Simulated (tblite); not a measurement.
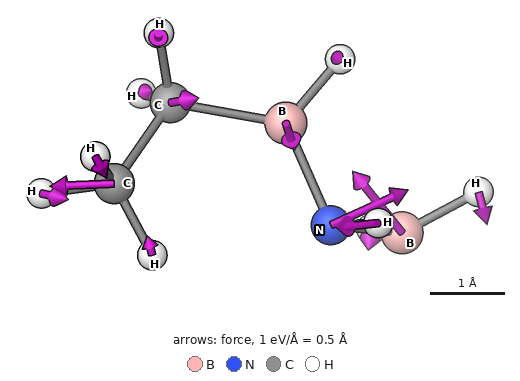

Starting geometry of C₂H₉B₂N with the computed forces as purple arrows. A ball-and-stick model, seen at a tilt.

The calculation used tblite 0.8.0, GFN2-xTB geometry optimisation, gas phase. 

Question: Is this structure relaxed? If not, where do the atoms go?

Answer: It isn't relaxed: the largest force vector, on a B atom, is 2.43 eV/Å. The final displacements have little in common with the starting forces (cosine between the two patterns 0.28). An H atom moves most after the best rigid fit: 1.77 Å. By element the largest moves are H 1.77 Å, B 0.66 Å, N 0.55 Å, C 0.21 Å. Among the contacts that change: B–N 1.542 → 1.406 Å, B–N 1.513 → 1.412 Å, H–N 1.069 → 1.012 Å, C–H 1.125 → 1.089 Å. Among the angles between lasting bonds that change: B–N–B 106.2° → 128.7°, B–N–H 104.2° → 116.0°, B–N–H 104.6° → 115.4°. Among other motions, groups turn about C–C by about 40°. After 114 geometry steps the energy has fallen by 212.7 kJ/mol.

The GFN2-xTB geometry optimisation behind this (14 atoms in its input) took 0.79 s (wall time) on one thread of Arm Neoverse N1, with a peak memory of 0.18 GiB. The host was shared, so the time is rough.
